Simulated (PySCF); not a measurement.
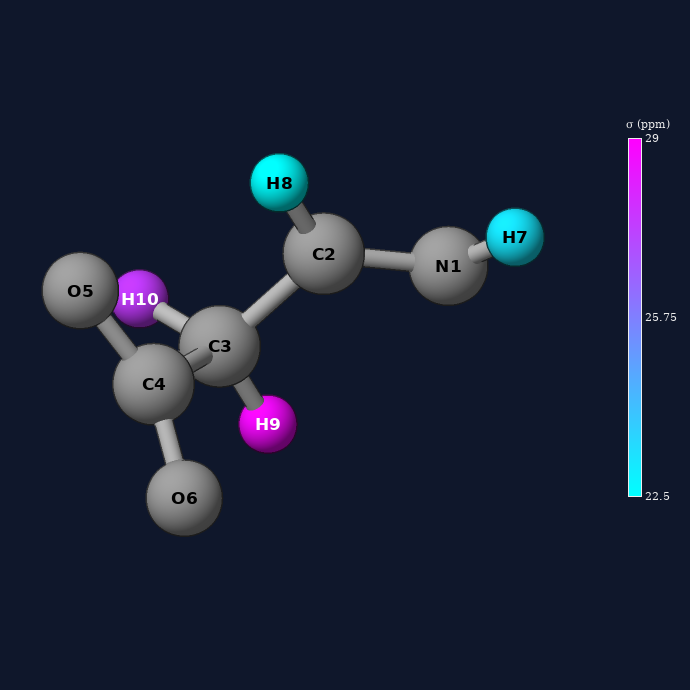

Atoms are coloured by their isotropic NMR shieldings (H only, the others grey). The species has charge −1 and is a spin singlet. Geometry: a frame of a GFN2-xTB molecular-dynamics simulation, not a minimum. Method: GIAO PBE0/pcSseg-1 NMR shielding, non-relativistic, gas phase (PySCF 2.14.0).

Give the isotropic NMR shieldings of the H atoms atom by atom.

```tsv
atom	σ (ppm)
H7	23.10
H8	22.53
H9	28.77
H10	27.49
```

Cost: the PBE0/pcSseg-1 NMR shielding run behind this (10 atoms in its input) needed 36 s on one thread (processor not recorded).
